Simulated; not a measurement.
**Bi: single-point calculation**

Bi (P6/mmm, 8 atoms in the cell), computed with DFT PBE, scalar-relativistic, plane waves, PAW, no spin polarisation.

The structure was made by a generator, so it may or may not be a known phase.

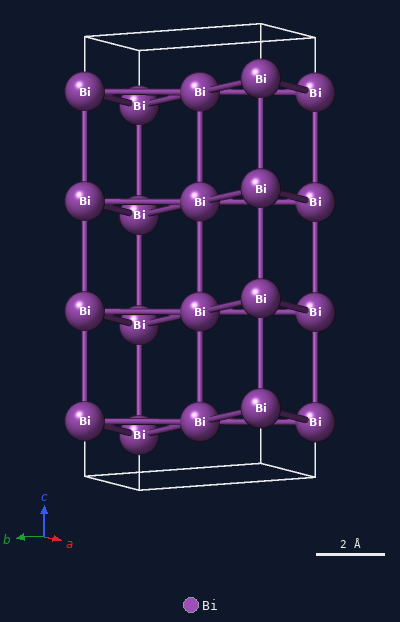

The input geometry (ball-and-stick view of the cell of the calculation, seen at an oblique angle). An atom can appear more than once, as a periodic image. Near neighbours in the periodic cell (some may lie outside the picture): Bi has 8 Bi at 3.30 to 3.43 Å.

Summary

```tsv
quantity	value
outcome	converged
space group (tolerance 0.01 Å)	P6/mmm (191)
electrons treated	120
free energy	−99171.8440 eV
Fermi energy	10.491 eV
gap on the k-point mesh	none (metallic)
pressure	−0.09 GPa
largest force (length of the vector)	0.002 eV/Å
hardware	1 thread of Intel Xeon @ 2.50GHz (Skylake/Cascade Lake), 189 GiB of memory available, shared host
wall time	35 s
peak memory	0.66 GiB
```

Spin–orbit coupling is left out, which matters for Bi.

Input file
```yaml
crystal:
  lattice:
    - [3.4343206566, 0.0, 0.0]
    - [0.0, 5.9484178666, 0.0]
    - [0.0, 0.0, 13.2181273884]
  atoms:
    - { symbol: Bi, position: [1.0, 0.0, 0.1250978202] }
    - { symbol: Bi, position: [1.0, 0.0, 0.6250978202] }
    - { symbol: Bi, position: [0.5, 0.5, 0.1250978202] }
    - { symbol: Bi, position: [0.5, 0.5, 0.6250978202] }
    - { symbol: Bi, position: [0.5, 0.5, 0.3749021798] }
    - { symbol: Bi, position: [0.5, 0.5, 0.8749021798] }
    - { symbol: Bi, position: [0.0, 0.0, 0.3749021798] }
    - { symbol: Bi, position: [0.0, 0.0, 0.8749021798] }
basis:
  ecutwfc: 420
kpoints:
  mp_grid: { grid: [6, 4, 2] }
hamiltonian:
  xc: pbe
scf:
  occupations: { method: gaussian, width: 0.2 }
  lower_state_search: "off"
output:
  forces: true
  stress: true
  eigenvalues: true
```

Run as:
```bash
dft run input.yaml --threads 1 --pin off --max-ram 2560MiB --backend cpu --events-out ev --progress --plain --runs-dir out
```

Log
```
Engine: dft, x86_64-unknown-linux-gnu
Pseudopotentials: kind: paw
Pseudopotential: Bi, paw, valence charge 15, recommended cutoff 420 eV (normal), Bi.paw
Functional definition: PBE
  parameter kappa = 0.804
  parameter beta = 0.06672455060314922
  exchange = pbe_x(kappa = kappa, mu = beta*pi^2/3)
  correlation = pbe_c(beta = beta)
Crystal: 8 atoms, lattice volume = 270.030 Å³
Basis set: ecut = 420 eV, 5277 PW (Γ), exchange–correlation on 48×80×180 points (8 copies of the dense FFT grid, shifted against one another)
Bands: 72, of which v1, the nominal top of the filled ones, is band 60 counted from 1 (59 counted from 0)
Symmetry: 32 space group operations
Space group: P6/mmm (ITA 191), of the structure as read, at distance tolerance 6.5e-5 Å
k-points: 24 of 48
Non-local potential: Bi, projectors of the file, l = 0: 2, l = 1: 2, l = 2: 2, l = 3: 2
PAW form: soft (Blöchl's): semilocal exchange-correlation on the pseudo side does not see the compensation charge
PAW one-centre angular grid: Bi, 590 points (default); XC on 64 Gauss nodes
Initial density: superposition of atomic densities (neutral atoms: chi_scale 0, normalization atom), corrected by the library's trained network
Initial wavefunctions: pseudopotential atomic-orbital guess
Functional: x = pbe(κ = 0.804, μ = 0.2195149727645171), c = pbe(β = 0.06672455060314922)
SCF iter   1: F=—  HF=-99171.844672 eV  |F-HF|=—  |Δ(HF+E_count)|=         —  Δρ=9.27e-4  dr2=2.70e-3  ethr=1.77e-3  ⟨swp⟩=6.1  Hψ=6895  notcnv=0
preconditioner: auto → Kerker (q_TF=auto, 2.383 Å⁻¹)  [metal: Δε(μ)=0.145 eV  Ē_g=19.422 eV  σ=0.200 eV  W_gap=0.38  n_scr=72 (ndim 8)  ℏωp=24.8 eV  f_vac=0.000  D(μ)=5.62/eV (n_scr^D=28)]
SCF iter   2: F=—  HF=-99171.844003 eV  |F-HF|=—  |Δ(HF+E_count)|=   6.69e-4  Δρ=5.87e-4  dr2=1.21e-3  ethr=2.25e-6  ⟨swp⟩=2.2  Hψ=3428  notcnv=0
SCF iter   3: F=—  HF=-99171.844056 eV  |F-HF|=—  |Δ(HF+E_count)|=   5.26e-5  Δρ=1.41e-4  dr2=5.76e-5  ethr=1.01e-6  ⟨swp⟩=2.0  Hψ=2112  notcnv=0
SCF iter   4: F=—  HF=-99171.843977 eV  |F-HF|=—  |Δ(HF+E_count)|=   7.90e-5  Δρ=6.50e-5  dr2=1.35e-5  ethr=4.80e-8  ⟨swp⟩=2.0  Hψ=3003  notcnv=0
SCF iter   5: F=—  HF=-99171.843983 eV  |F-HF|=—  |Δ(HF+E_count)|=   6.09e-6  Δρ=2.27e-5  dr2=1.31e-6  ethr=1.12e-8  ⟨swp⟩=2.0  Hψ=2110  notcnv=0
SCF iter   6: F=—  HF=-99171.843983 eV  |F-HF|=—  |Δ(HF+E_count)|=   3.29e-7  Δρ=6.38e-6  dr2=1.09e-7  ethr=1.09e-9  ⟨swp⟩=2.1  Hψ=3070  notcnv=0
SCF iter   7: F=-99171.843983 eV  HF=-99171.843983 eV  |F-HF|=5.53e-10  |Δ(HF+E_count)|=   3.43e-8  Δρ=8.31e-7  dr2=2.54e-9  ethr=8.33e-11  ⟨swp⟩=8.0  Hψ=7155  notcnv=0
SCF 1 converged in 7 iterations: F = -99171.843983 eV  dr2 = 2.54e-9
  greatest PAW one-centre occupation: 0.988 electrons in one spin orbital (limit 2), on the Bi atom at site 3 (counted from 0), in its partial waves of l = 2
SCF converged after 7 iterations
Free energy (F): -99171.843983 eV
Harris-Foulkes:  -99171.843983 eV  (|F-HF|=5.53e-10)
Internal energy: -99171.731693 eV  (E = F + TS)
E sigma→0 (E₀):  -99171.787838 eV
Entropy (-TS):   -0.112290 eV (-14.036 meV/atom)
Fermi energy:    10.490943 eV
--- Per-component energies (eV) ---
  E_band       = -803.036488
  E_kinetic    = 2413.990594
  E_local      = -11911.767598  (includes V_loc(G=0)·N_el)
  E_nonlocal   = 4477.981108
  E_hartree    = 3828.371585
  E_xc         = -1209.220221
  E_vxc        = -1152.417714  (∫ρ·V_xc dr)
  E_paw        = -85304.264824  (= ΣΔE_a)
  E_vpaw       = -2287.566553  (= ΣTr[D̂ρ^β])
  E_aug_tail   = -0.003468  (compensation charges beyond the density's cutoff)
  E_ewald      = -11466.818869
  E_smearing   = -0.112290  (= −TS)
  E_closure    = 0.000000  (closes the sum)
  Σ components = -99171.843983   (vs F -99171.843983, Δ=0.00e0)
--- Forces (eV/Å), atoms counted from 1 ---
  atom   1  Bi     0.00000000     0.00000000    -0.00186386
  atom   2  Bi     0.00000000     0.00000000    -0.00186386
  atom   3  Bi     0.00000000     0.00000000    -0.00186386
  atom   4  Bi     0.00000000     0.00000000    -0.00186386
  atom   5  Bi    -0.00000000    -0.00000000     0.00186386
  atom   6  Bi    -0.00000000    -0.00000000     0.00186386
  atom   7  Bi    -0.00000000    -0.00000000     0.00186386
  atom   8  Bi    -0.00000000    -0.00000000     0.00186386
  max |Σ_I F_I| component: 4.34e-19 eV/Å
--- Stress (GPa, compression-positive) ---
        0.374890      -0.000000       0.000000
       -0.000000       0.162478      -0.000000
        0.000000      -0.000000      -0.803930
  P = ⅓ Tr σ = -0.0889 GPa (-0.889 kbar)
--- Band table (eV; the first three rows and the last of 24) ---
  k-point 0: bands = ["-12.6264", "-12.5976", "-12.5560", "-12.5556", "-12.5383", "-12.5121", "-12.5119", "-12.5102", "-12.5039", "-12.5038", "-12.4995", "-12.4995", "-12.4995", "-12.4994", "-12.4954", "-12.4953", "-12.4679", "-12.4672", "-12.4668", "-12.4433", "-12.4248", "-12.4225", "-12.4224", "-12.4070", "-12.4063", "-12.3954", "-12.3905", "-12.3899", "-12.3882", "-12.3876", "-12.3785", "-12.3769", "-12.3697", "-12.3553", "-12.3530", "-12.3340", "-12.3314", "-12.3314", "-12.3288", "-12.2632", "-2.7290", "-2.0445", "-2.0365", "-1.0074", "-0.2357", "0.4348", "0.4432", "1.4685", "5.3975", "5.5398", "6.2442", "6.2504", "7.2380", "7.9013", "8.3574", "8.3685", "10.9729", "10.9870", "11.9585", "12.6696", "12.6764", "13.0748", "13.3257", "13.6180", "14.7618", "14.7635", "15.5191", "15.5210", "15.5267", "15.5286", "15.6077", "15.8445"]
  k-point 1: bands = ["-12.5926", "-12.5926", "-12.5809", "-12.5809", "-12.5423", "-12.5423", "-12.5026", "-12.5026", "-12.5025", "-12.5025", "-12.4991", "-12.4991", "-12.4966", "-12.4966", "-12.4965", "-12.4965", "-12.4453", "-12.4453", "-12.4357", "-12.4357", "-12.4326", "-12.4326", "-12.4293", "-12.4293", "-12.4147", "-12.4147", "-12.4124", "-12.4124", "-12.3805", "-12.3805", "-12.3656", "-12.3656", "-12.3633", "-12.3633", "-12.3332", "-12.3332", "-12.3296", "-12.3296", "-12.2979", "-12.2979", "-2.5484", "-2.5484", "-1.3705", "-1.3705", "-0.0595", "-0.0595", "1.1041", "1.1041", "5.7292", "5.7292", "6.2540", "6.2540", "6.8995", "6.8995", "8.7930", "8.7930", "11.0826", "11.0826", "12.1521", "12.1521", "13.3047", "13.3047", "13.7428", "13.7428", "14.0473", "14.0474", "14.9688", "14.9688", "14.9706", "14.9706", "16.1876", "16.1876"]
  k-point 2: bands = ["-12.6139", "-12.5942", "-12.5479", "-12.5475", "-12.5307", "-12.5098", "-12.5092", "-12.5062", "-12.4995", "-12.4990", "-12.4899", "-12.4887", "-12.4793", "-12.4793", "-12.4753", "-12.4753", "-12.4712", "-12.4567", "-12.4560", "-12.4403", "-12.4378", "-12.4256", "-12.4127", "-12.4042", "-12.4036", "-12.4020", "-12.4014", "-12.3974", "-12.3958", "-12.3910", "-12.3904", "-12.3783", "-12.3672", "-12.3652", "-12.3593", "-12.3564", "-12.3564", "-12.3555", "-12.3535", "-12.2835", "-2.4865", "-1.8038", "-1.7958", "-0.8166", "-0.7698", "-0.1433", "-0.1351", "0.8848", "5.6528", "6.6837", "7.3396", "7.3938", "7.4002", "8.4134", "8.6147", "8.6258", "10.3607", "10.3733", "12.2587", "12.4938", "12.9751", "12.9820", "13.2565", "13.2640", "13.3445", "13.9347", "14.1675", "14.3353", "14.3627", "14.9150", "14.9224", "15.0716"]
  k-point 23: bands = ["-12.5826", "-12.5826", "-12.5826", "-12.5826", "-12.5434", "-12.5434", "-12.5434", "-12.5434", "-12.4974", "-12.4974", "-12.4974", "-12.4974", "-12.4436", "-12.4436", "-12.4436", "-12.4436", "-12.4343", "-12.4343", "-12.4343", "-12.4343", "-12.4340", "-12.4340", "-12.4340", "-12.4340", "-12.3822", "-12.3822", "-12.3822", "-12.3822", "-12.3333", "-12.3333", "-12.3333", "-12.3333", "-12.3297", "-12.3297", "-12.3297", "-12.3297", "-12.2969", "-12.2969", "-12.2969", "-12.2969", "-0.0598", "-0.0598", "-0.0598", "-0.0598", "1.1037", "1.1037", "1.1037", "1.1037", "5.7308", "5.7308", "5.7308", "5.7308", "6.9012", "6.9012", "6.9012", "6.9012", "8.7926", "8.7926", "8.7926", "8.7926", "12.1521", "12.1521", "12.1521", "12.1521", "13.3046", "13.3046", "13.3046", "13.3046", "13.7422", "13.7422", "13.7422", "13.7422"]
```
